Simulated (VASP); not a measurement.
# Electron bands of Br-terminated Si(111), by element

Br-terminated Si(111) as a slab 17 Å thick; a = 3.846 Å in the plane. Calculated in VASP with the PBEsol functional (a plane-wave cutoff of 320 eV and 9 × 9 × 1 k-points). The size of the dots shows how much of each state lies on each element, as shares of the weight projected on atoms.

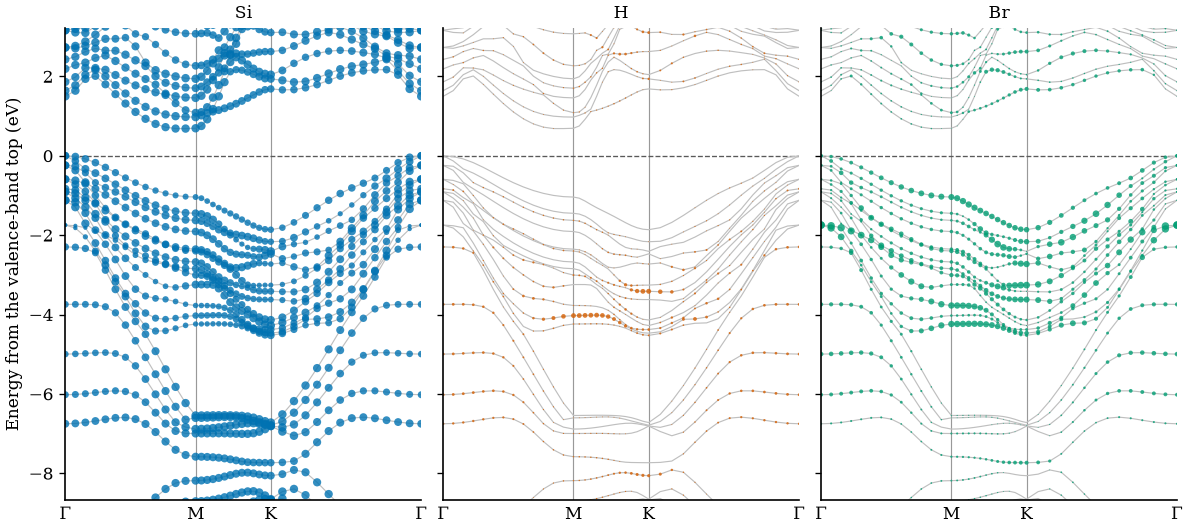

At the valence-band top, at Γ, 83 % of the weight lies on Si and 17 % on Br. At the conduction-band bottom, between M and Γ (about 8 % of the way from M), nearly all of the weight lies on Si. Along this path the valence-band top lies at Γ and the conduction-band bottom between M and Γ (about 8 % of the way from M). The gap between them is 0.69 eV and indirect; the smallest vertical gap is 1.50 eV, at Γ. Its gap isn't that of the bulk: the slab is thin and has surfaces. The run leaves out spin–orbit coupling, which splits some of these bands by up to a few tenths of an eV.

Cost of the run (VASP, SCF and bands, PBEsol, Si10HBr, 12 atoms, k-mesh 9×9×1, cutoff 320 eV): 41 s of wall time on 4 MPI ranks of Intel Xeon 6975P-C (Granite Rapids), shared host.
